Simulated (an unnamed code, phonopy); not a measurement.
# Be2Al (hypothetical): optical frequency at Gamma without the LO-TO term, mode 7 against V/V0, fitted and tested on a withheld row

System: Be2Al (hypothetical), 2 Be and 1 Al in the cell, space group Fm-3m. Cell as run: a = 3.854, b = 3.854, c = 3.854 Å, angles 60.0, 60.0, 60.0°, 3 atoms. From the study “Grüneisen parameters and expansion of Be2Al (hypothetical, Fm-3m)”.

Method: DFT PBEsol, scalar-relativistic, plane waves, PAW (unnamed code). Settings shared by all rows: cutoff 420 eV. Imaginary modes appear at V/V0 = 0.97, 0.985, 1, 1.015, 1.03 and 1.05, so too few stable volumes remain for a free-energy fit. In a metal soft modes also hang on the k-mesh and the smearing, which were not converged here.

Computed values, one withheld:

```tsv
V/V0	optical frequency at Gamma without the LO-TO term, mode 7 (cm⁻¹)
0.97	499.49
0.985	489.49
1	?
1.015	470.11
1.03	460.71
1.05	448.48
```

Q: Choose a law, fit it, and give the withheld optical frequency at Gamma without the LO-TO term, mode 7 (V/V0 = 1).

**Law.** A mode with a constant Grüneisen parameter γ obeys ln ω = const − γ ln V, a straight line in u = ln(V/1.015). In symbols, ln ω = c0 + c1 u, with optical frequency at Gamma without the LO-TO term, mode 7 in cm⁻¹.

**Fit.** Least squares on 5 rows: the means are -0.0053556 for u and 6.15974 for ln ω; the sums about the means are Sxx = 0.0041777 and Sxy = -0.0056728. So c1 = Sxy/Sxx = -1.3579 and c0 = 6.15974 − c1 × (-0.0053556) = 6.15247.

```tsv
V/V0	u	ln ω	computed	fit	computed − fit
0.97	-0.045348	6.2136	499.49	499.720	-0.230
0.985	-0.030002	6.1934	489.49	489.414	0.076
1.015	0	6.1530	470.11	469.877	0.233
1.03	0.01467	6.1328	460.71	460.609	0.101
1.05	0.033902	6.1059	448.48	448.736	-0.256
```

The slope gives γ = −c1 = 1.36: the frequency falls as the cell expands.

**Prediction.** At V/V0 = 1, u = -0.014889, the fit gives ln ω = 6.1727, so the law predicts 479.473 cm⁻¹. The computed value is 479.69 cm⁻¹, 0.217 above the prediction (under 0.1 % of it). The row lies between fitted rows, so this is an interpolation.

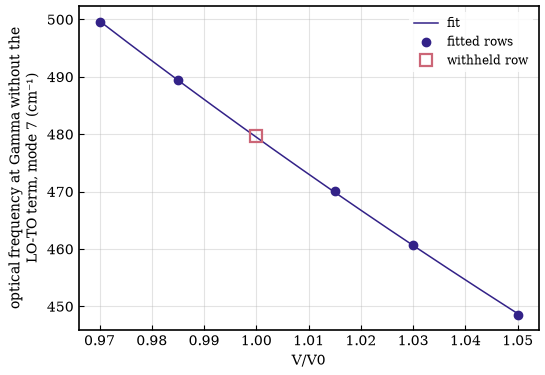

The rows, the fitted law and the withheld row.

Wall times in the study that this comes from, which may hold more runs than are used here (unnamed code, PBEsol, Be2Al, 3 atoms, cutoff 420 eV), all on 4 threads of AMD EPYC 7R43 (Zen 3), shared host:

| run | k-mesh | q-mesh | runs | wall time |
| --- | --- | --- | --- | --- |
| SCF | 6×6×6 | – | 1 | 0.27 s |
| cell relaxation | 6×6×6 | – | 1 | 0.94 s |
| cell relaxation | 14×14×14 | – | 1 | 2.1 s |
| cell relaxation | 16×16×16 | – | 1 | 1.6 s |
| DFPT phonons | 16×16×16 | 4×4×4 | 6 | 2.4 to 2.7 min each |
| SCF | 16×16×16 | – | 5 | 0.72 to 0.92 s each |

[Logs are printed without paths, hosts, clocks, repeated set-up lines and the standing remarks that a program may print on its own settings, such as how far it seeks lower states.]

[Hosts, paths, dates, database ids (printed as entryN), source tags and the programs' standing remarks are cut or masked in the printed files.]

[A step with changed settings may run another functional than the one named; its input shows which.]
